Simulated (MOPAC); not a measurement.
# Frequency calculation, with input and output: C₂H₇FSi₂ (part 1 of 3)

System: C₂H₇FSi₂.
Method: PM6-D3, closed shell, dispersion D3, COSMO solvent methanol (MOPAC 23.2.5).

The geometry was optimised with PM6-D3.

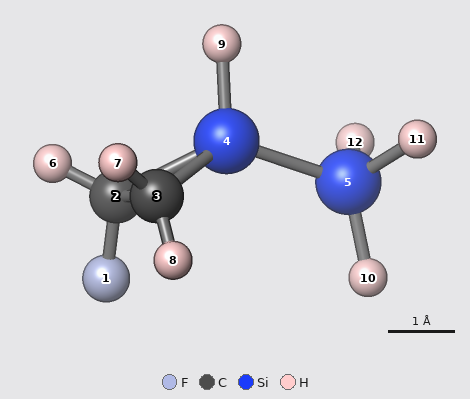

**Figure 1.** The structure as given in the input (ball-and-stick view, seen at a tilt; atoms are numbered from 1 in the order of the input). Bond lengths as drawn: C–C 1.56 Å, C–F 1.37 Å, C–H 1.10 Å, C–Si 1.86 to 1.89 Å, H–Si 1.49 to 1.51 Å and Si–Si 2.12 Å.

Input (job.mop):
```
PM6-D3 THERMO(300,900,200) FORCE EPS=32.6 AUX(PRECISION=6) T=10M THREADS=1
C2H7FSi2 charge 0

F      0.000000 +1     0.000000 +1     0.000000 +1
C      1.369648 +1     0.000000 +1     0.000000 +1
C      1.984888 +1     1.438604 +1     0.000000 +1
Si     2.402974 +1     0.449194 +1     1.519303 +1
Si     1.746850 +1     0.739431 +1     3.513613 +1
H      1.682672 +1    -0.646576 +1    -0.838370 +1
H      2.674056 +1     1.653903 +1    -0.823659 +1
H      1.267027 +1     2.268542 +1     0.018496 +1
H      3.744677 +1    -0.201047 +1     1.541950 +1
H      0.401603 +1     1.352422 +1     3.756413 +1
H      2.789748 +1     1.597601 +1     4.180139 +1
H      1.796244 +1    -0.611303 +1     4.177462 +1
```

Run on 1 thread of Arm Neoverse N1, 98 GiB of memory available, shared host.

Command:
```bash
mopac job.mop
```

What the program printed:
```
MOPAC v23.2.5
PM6-D3 CALCULATION RESULTS

 *  PM6-D3     - CORRECT DISPERSION USING D3 METHOD
 *  EPS=32.6   - USE COSMO IMPLICIT SOLVATION MODEL
 *  FORCE      - FORCE CALCULATION SPECIFIED
 *  THREADS=1  - MULTI-THREADING NOT USED
 *  AUX        - OUTPUT AUXILIARY INFORMATION
 *  THERMO     - THERMODYNAMIC QUANTITIES TO BE CALCULATED
PM6-D3 THERMO(300,900,200) FORCE EPS=32.6 AUX(PRECISION=6) T=10M THREADS=1
 C2H7FSi2 charge 0

   ATOM   CHEMICAL          X               Y               Z
  NUMBER   SYMBOL      (ANGSTROMS)     (ANGSTROMS)     (ANGSTROMS)

     1       F          0.00000000  *   0.00000000  *   0.00000000  *
     2       C          1.36964800  *   0.00000000  *   0.00000000  *
     3       C          1.98488800  *   1.43860400  *   0.00000000  *
     4      Si          2.40297400  *   0.44919400  *   1.51930300  *
     5      Si          1.74685000  *   0.73943100  *   3.51361300  *
     6       H          1.68267200  *  -0.64657600  *  -0.83837000  *
     7       H          2.67405600  *   1.65390300  *  -0.82365900  *
     8       H          1.26702700  *   2.26854200  *   0.01849600  *
     9       H          3.74467700  *  -0.20104700  *   1.54195000  *
    10       H          0.40160300  *   1.35242200  *   3.75641300  *
    11       H          2.78974800  *   1.59760100  *   4.18013900  *
    12       H          1.79624400  *  -0.61130300  *   4.17746200  *

          CARTESIAN COORDINATES

    NO.       ATOM           X           Y           Z

     1         F          0.0000      0.0000      0.0000
     2         C          1.3696      0.0000      0.0000
     3         C          1.9849      1.4386      0.0000
     4        Si          2.4030      0.4492      1.5193
     5        Si          1.7469      0.7394      3.5136
     6         H          1.6827     -0.6466     -0.8384
     7         H          2.6741      1.6539     -0.8237
     8         H          1.2670      2.2685      0.0185
     9         H          3.7447     -0.2010      1.5419
    10         H          0.4016      1.3524      3.7564
    11         H          2.7897      1.5976      4.1801
    12         H          1.7962     -0.6113      4.1775

           Empirical Formula: C2 H7 F Si2  =    12 atoms

      MOLECULAR POINT GROUP   :   C1

      RHF CALCULATION, NO. OF DOUBLY OCCUPIED LEVELS = 15

          HEAT OF FORMATION =     -25.206438 KCALS/MOLE

          CARTESIAN COORDINATE DERIVATIVES

   NUMBER  ATOM         X            Y            Z

     1       F     -0.004279     0.051746     0.016596
     2       C      0.005007    -0.080797     0.041306
     3       C      0.024383     0.034315    -0.049734
     4      Si      0.039410     0.003880    -0.002964
     5      Si     -0.003733     0.009999    -0.004118
     6       H     -0.020452     0.010880     0.005200
     7       H     -0.008724     0.000675    -0.013722
     8       H     -0.012866    -0.015752    -0.002397
     9       H     -0.013268    -0.010300    -0.003280
    10       H     -0.009801    -0.009621     0.006256
    11       H      0.005018     0.007168     0.012915
    12       H     -0.000694    -0.002194    -0.006057

 DIPOLE           X         Y         Z       TOTAL
 POINT-CHG.     3.582    -0.277     3.802     5.231
 HYBRID        -0.888     0.622    -1.490     1.843
 SUM            2.694     0.345     2.312     3.566

          GRADIENT NORM =   0.13870

          TIME FOR SCF CALCULATION =    0.02

          TIME FOR DERIVATIVES     =    0.01

          MOLECULAR WEIGHT =  106.25

          ROTATIONAL CONSTANTS IN CM(-1)

          A =    0.18474187   B =    0.05971378   C =    0.05128305

           PRINCIPAL MOMENTS OF INERTIA IN UNITS OF 10**(-40)*GRAM-CM**2

          A =      151.5236   B =      468.7821   C =      545.8480

          ORIENTATION OF MOLECULE IN FORCE CALCULATION

    NO.       ATOM         X         Y         Z

     1          F      -1.6124   -0.5282   -1.4444
     2          C      -0.2427   -0.5282   -1.4444
     3          C       0.3725    0.9104   -1.4444
     4         Si       0.7906   -0.0790    0.0749
     5         Si       0.1345    0.2112    2.0692
     6          H       0.0703   -1.1748   -2.2827
     7          H       1.0617    1.1257   -2.2680
     8          H      -0.3454    1.7404   -1.4259
     9          H       2.1323   -0.7292    0.0976
    10          H      -1.2108    0.8242    2.3120
    11          H       1.1774    1.0694    2.7358
    12          H       0.1839   -1.1395    2.7331

    FIRST DERIVATIVES WILL BE USED IN THE CALCULATION OF SECOND DERIVATIVES

          ESTIMATED TIME TO COMPLETE CALCULATION =        2.25 SECONDS

    FOR POINT-GROUP C1   THERE ARE   1 UNIQUE SYMMETRY FUNCTIONS.

 STEP:   1 TIME =     0.02 SECS, INTEGRAL =      0.02 TIME LEFT:    599.95
 STEP:   2 TIME =     0.03 SECS, INTEGRAL =      0.05 TIME LEFT:    599.92
 STEP:   3 TIME =     0.02 SECS, INTEGRAL =      0.07 TIME LEFT:    599.89
 STEP:   4 TIME =     0.03 SECS, INTEGRAL =      0.10 TIME LEFT:    599.87
 STEP:   5 TIME =     0.02 SECS, INTEGRAL =      0.12 TIME LEFT:    599.84
 STEP:   6 TIME =     0.03 SECS, INTEGRAL =      0.15 TIME LEFT:    599.82
 STEP:   7 TIME =     0.02 SECS, INTEGRAL =      0.18 TIME LEFT:    599.79
 STEP:   8 TIME =     0.03 SECS, INTEGRAL =      0.20 TIME LEFT:    599.77
 STEP:   9 TIME =     0.02 SECS, INTEGRAL =      0.23 TIME LEFT:    599.74
 STEP:  10 TIME =     0.03 SECS, INTEGRAL =      0.25 TIME LEFT:    599.71
 STEP:  11 TIME =     0.02 SECS, INTEGRAL =      0.28 TIME LEFT:    599.69
 STEP:  12 TIME =     0.03 SECS, INTEGRAL =      0.30 TIME LEFT:    599.66
 STEP:  13 TIME =     0.02 SECS, INTEGRAL =      0.33 TIME LEFT:    599.64
 STEP:  14 TIME =     0.02 SECS, INTEGRAL =      0.35 TIME LEFT:    599.62
 STEP:  15 TIME =     0.03 SECS, INTEGRAL =      0.38 TIME LEFT:    599.59
 STEP:  16 TIME =     0.02 SECS, INTEGRAL =      0.40 TIME LEFT:    599.57
 STEP:  17 TIME =     0.02 SECS, INTEGRAL =      0.43 TIME LEFT:    599.54
 STEP:  18 TIME =     0.03 SECS, INTEGRAL =      0.45 TIME LEFT:    599.52
 STEP:  19 TIME =     0.02 SECS, INTEGRAL =      0.48 TIME LEFT:    599.49
 STEP:  20 TIME =     0.02 SECS, INTEGRAL =      0.50 TIME LEFT:    599.47
 STEP:  21 TIME =     0.02 SECS, INTEGRAL =      0.52 TIME LEFT:    599.45
 STEP:  22 TIME =     0.03 SECS, INTEGRAL =      0.55 TIME LEFT:    599.42
 STEP:  23 TIME =     0.02 SECS, INTEGRAL =      0.57 TIME LEFT:    599.40
 STEP:  24 TIME =     0.03 SECS, INTEGRAL =      0.60 TIME LEFT:    599.37
 STEP:  25 TIME =     0.03 SECS, INTEGRAL =      0.62 TIME LEFT:    599.34
 STEP:  26 TIME =     0.02 SECS, INTEGRAL =      0.65 TIME LEFT:    599.32
 STEP:  27 TIME =     0.02 SECS, INTEGRAL =      0.67 TIME LEFT:    599.30
 STEP:  28 TIME =     0.02 SECS, INTEGRAL =      0.70 TIME LEFT:    599.27
 STEP:  29 TIME =     0.02 SECS, INTEGRAL =      0.72 TIME LEFT:    599.25
 STEP:  30 TIME =     0.03 SECS, INTEGRAL =      0.75 TIME LEFT:    599.22
 STEP:  31 TIME =     0.03 SECS, INTEGRAL =      0.77 TIME LEFT:    599.20
 STEP:  32 TIME =     0.03 SECS, INTEGRAL =      0.80 TIME LEFT:    599.17
 STEP:  33 TIME =     0.03 SECS, INTEGRAL =      0.83 TIME LEFT:    599.14
 STEP:  34 TIME =     0.02 SECS, INTEGRAL =      0.85 TIME LEFT:    599.12
 STEP:  35 TIME =     0.02 SECS, INTEGRAL =      0.88 TIME LEFT:    599.09
 STEP:  36 TIME =     0.02 SECS, INTEGRAL =      0.90 TIME LEFT:    599.07

(To convert to Hartree/Bohr^2, multiply by (10^(-21) x N x a0^2)/(4.184 x 627.51) =  0.0642)

           FORCE MATRIX IN MILLIDYNES/ANGSTROM

                  F  1       C  2       C  3      Si  4      Si  5       H  6
 ------------------------------------------------------------------------------
     F    1   6.544984
     C    2   5.312139  10.942266
     C    3   0.723985   2.926380   9.873927
    Si    4   0.371966   2.766891   2.817254   7.516751
    Si    5   0.016172   0.100969   0.106057   1.576674   6.265247
     H    6   0.764735   3.371057   0.511445   0.340233   0.019353   4.121961
     H    7   0.057913   0.508515   3.465245   0.390212   0.015222   0.019139
     H    8   0.026844   0.515224   3.441927   0.381582   0.017967   0.036100
     H    9   0.054120   0.112364   0.176183   2.463635   0.166131   0.015451
     H   10   0.006327   0.016191   0.027512   0.147793   2.401589   0.004719
     H   11   0.006901   0.047562   0.034411   0.159844   2.372055   0.010215
     H   12   0.009387   0.018289   0.057036   0.157783   2.369016   0.004157

                  H  7       H  8       H  9       H 10       H 11       H 12
 ------------------------------------------------------------------------------
     H    7   4.170058
     H    8   0.443428   4.158788
     H    9   0.026549   0.034954   2.528861
     H   10   0.005842   0.004180   0.045799   2.524198
     H   11   0.004999   0.005782   0.023053   0.190450   2.503253
     H   12   0.008596   0.011419   0.022017   0.188647   0.198340   2.500926

          HEAT OF FORMATION =     -25.206438 KCALS/MOLE

          ZERO POINT ENERGY      45.617 KCAL/MOL

           NORMAL COORDINATE ANALYSIS (Total motion = 1 Angstrom)

   Root No.       1         2         3         4         5         6         7         8

                 1 A       2 A       3 A       4 A       5 A       6 A       7 A       8 A

                  61.2      86.4     101.6     227.3     332.3     378.0     411.2     455.0

           1   -0.0024   -0.0007   -0.0048    0.0340    0.0052   -0.0096    0.0308   -0.0104
           2    0.0149    0.0097    0.0199   -0.0039    0.0065   -0.0375    0.0428   -0.0061
           3    0.0955    0.0126   -0.0025    0.0701    0.0070    0.0096    0.0070   -0.0037
           4   -0.0020   -0.0004   -0.0046    0.0362    0.0061   -0.0096    0.0294   -0.0076
           5   -0.0017    0.0109   -0.0146    0.0065   -0.0031    0.0355   -0.0429    0.0112
           6    0.0263   -0.0093    0.0116   -0.0564   -0.0423   -0.0203   -0.0253   -0.0062
           7    0.0143   -0.0038    0.0259    0.0227   -0.0087    0.0350   -0.0468    0.0104
           8   -0.0084    0.0120   -0.0274    0.0148   -0.0019    0.0198   -0.0219   -0.0040
           9   -0.0258    0.0296   -0.0429   -0.0106   -0.0402   -0.0045   -0.0009   -0.0232
          10    0.0544    0.0128   -0.0135   -0.0481    0.0048   -0.0076   -0.0047    0.0332
          11    0.0204   -0.0341    0.0303   -0.0077   -0.0024   -0.0100   -0.0139   -0.0029
          12   -0.0182   -0.0045    0.0049   -0.0051   -0.0292   -0.0100   -0.0042   -0.0180
          13   -0.0477   -0.0085    0.0034   -0.0086   -0.0022    0.0059    0.0013   -0.0299
          14   -0.0202    0.0100   -0.0164   -0.0046   -0.0060    0.0197    0.0202    0.0028
          15   -0.0387   -0.0120    0.0105   -0.0113    0.0652    0.0136    0.0080    0.0246
          16   -0.0510   -0.0125   -0.0122   -0.0210   -0.0245   -0.0037   -0.0018   -0.0119
          17   -0.0201    0.0399   -0.0586    0.0540    0.0046    0.0548   -0.0337    0.0077
          18    0.0231   -0.0360    0.0432   -0.1085   -0.0576   -0.0350   -0.0385   -0.0065
          19   -0.0103   -0.0107    0.0467    0.0891    0.0354    0.0302   -0.1132   -0.1149
          20   -0.0367    0.0386   -0.0811    0.0104   -0.0176    0.0003    0.0838    0.0371
          21   -0.0540    0.0307   -0.0400    0.0417   -0.0106   -0.0134   -0.0225   -0.1105
          22    0.0247   -0.0045    0.0421    0.0208   -0.0159    0.0765   -0.1175    0.0231
          23    0.0005    0.0109   -0.0130    0.0118   -0.0098    0.0539   -0.0770    0.0112
          24   -0.0222    0.0607   -0.0960   -0.0729   -0.1036    0.0277    0.0790    0.1353
          25    0.0532    0.0205   -0.0143   -0.0215    0.0327   -0.0822   -0.0064    0.0092
          26    0.0212   -0.0165    0.0270    0.0461    0.0550   -0.1626   -0.0160   -0.0441
          27   -0.0346   -0.0289    0.0396    0.0797   -0.1363   -0.0036    0.0252    0.0779
          28   -0.0649   -0.0940   -0.0605    0.0410   -0.0166   -0.0408   -0.0262    0.0255
          29   -0.0132   -0.1509   -0.1862    0.0435    0.0395   -0.0806   -0.0627    0.0252
          30   -0.1442   -0.0759    0.0793    0.1304   -0.1166    0.0073    0.0571    0.2472
          31   -0.1075   -0.1253   -0.0725    0.1002   -0.0575   -0.0775   -0.0416    0.0839
          32   -0.0649    0.2116    0.0845   -0.0171    0.0401   -0.0210   -0.0360   -0.0126
          33    0.1079   -0.0878   -0.0017   -0.1563    0.0843    0.1836    0.1373   -0.1258
          34   -0.1304    0.1688    0.1899    0.0297   -0.0938    0.0213    0.0268    0.0575
          35   -0.0526    0.0823   -0.0335    0.0130    0.0573   -0.0662   -0.0676    0.0057
          36   -0.0967    0.1188   -0.0348    0.0208    0.1866   -0.1532   -0.1626    0.0212

   Root No.       9        10        11        12        13        14        15        16

                 9 A      10 A      11 A      12 A      13 A      14 A      15 A      16 A

                 510.6     588.6     637.5     676.0     745.6     847.2     865.1     868.7

           1   -0.0197   -0.0143    0.0247   -0.0163    0.0027    0.0008    0.0018    0.0020
           2   -0.0032   -0.0048    0.0005    0.0018    0.0032   -0.0008    0.0003    0.0002
           3   -0.0076    0.0003    0.0029   -0.0003   -0.0029    0.0012    0.0002   -0.0001
           4   -0.0134   -0.0056    0.0026   -0.0089   -0.0042    0.0003   -0.0005   -0.0005
           5    0.0011    0.0063    0.0043   -0.0981   -0.0097    0.0100    0.0006    0.0050
           6   -0.0167   -0.0301    0.0764   -0.0048    0.0285   -0.0116    0.0018   -0.0009
           7   -0.0043    0.0287    0.0296    0.0680   -0.0191    0.0007   -0.0022   -0.0033
           8   -0.0046   -0.0207    0.0383   -0.0167    0.0290   -0.0120    0.0015   -0.0033
           9    0.0230   -0.0107   -0.0099    0.1068    0.0087   -0.0046    0.0003   -0.0014
          10    0.0178   -0.0101   -0.0335   -0.0113    0.0046   -0.0021   -0.0014   -0.0001
          11   -0.0141    0.0029   -0.0302    0.0477   -0.0076    0.0018   -0.0025   -0.0013
          12    0.0003    0.0134   -0.0368   -0.0577   -0.0351    0.0115   -0.0033    0.0040
          13   -0.0065    0.0128   -0.0013   -0.0019    0.0070    0.0035   -0.0137    0.0132
          14    0.0139   -0.0036    0.0060   -0.0017   -0.0025   -0.0012   -0.0121   -0.0136
          15    0.0029   -0.0013    0.0038    0.0052    0.0008   -0.0293    0.0009   -0.0025
          16   -0.0345   -0.0321    0.0867   -0.0595    0.0132    0.0040    0.0057    0.0008
          17    0.0373    0.0232   -0.0805   -0.0097    0.0004   -0.0097   -0.0045    0.0089
          18   -0.0518   -0.0504    0.1639   -0.0821    0.0223    0.0052    0.0077   -0.0045
          19    0.1136   -0.0998   -0.0648    0.0695    0.0445   -0.0135    0.0063   -0.0052
          20   -0.0560    0.0400    0.0190    0.0578   -0.0238    0.0055   -0.0027   -0.0129
          21    0.0984   -0.0935   -0.0862    0.1284    0.0406   -0.0121    0.0058   -0.0066
          22    0.0151    0.0515    0.0431    0.0440   -0.0303    0.0074    0.0062    0.0043
          23    0.0062    0.0069    0.0491   -0.0276    0.0144   -0.0034    0.0078    0.0037
          24   -0.1072    0.1786    0.0696    0.1913   -0.1224    0.0250    0.0011   -0.0047
          25    0.1359    0.0792    0.0824   -0.0520   -0.0195    0.0017    0.0032    0.0042
          26    0.2301    0.1901    0.2152   -0.0194   -0.0288    0.0070    0.0096    0.0038
          27   -0.0080    0.1694   -0.1232   -0.0771    0.4237   -0.0796    0.0176   -0.0158
          28   -0.0044   -0.0079   -0.0078    0.0101    0.0005    0.0358    0.1461    0.1024
          29   -0.0275    0.0017   -0.0212    0.0155   -0.0147   -0.0200    0.3615    0.1298
          30    0.1091   -0.1243    0.0425    0.0435    0.0162    0.2377   -0.0756    0.1792
          31    0.0119   -0.0339   -0.0064   -0.0227   -0.0547   -0.0945   -0.1069   -0.2432
          32   -0.0397    0.0128   -0.0134    0.0188    0.0020   -0.0823    0.0187    0.3307
          33    0.0407    0.0456    0.0327    0.0137    0.0929    0.2453    0.1212   -0.0478
          34    0.0298   -0.0393   -0.0096   -0.0168   -0.0490   -0.0061    0.3587   -0.2211
          35   -0.0413    0.0058   -0.0119    0.0151    0.0399    0.1250   -0.0148   -0.0706
          36   -0.1037    0.0191   -0.0273    0.0376    0.0932    0.2452   -0.0397   -0.1128

   Root No.      17        18        19        20        21        22        23        24

                17 A      18 A      19 A      20 A      21 A      22 A      23 A      24 A

                 888.3     955.2    1064.1    1076.0    1187.0    1235.3    1281.0    2053.4
```

The MOPAC run behind this (12 atoms in its input) took 0.97 s (wall time) on one thread of Arm Neoverse N1. The machine was shared, so the time is rough.
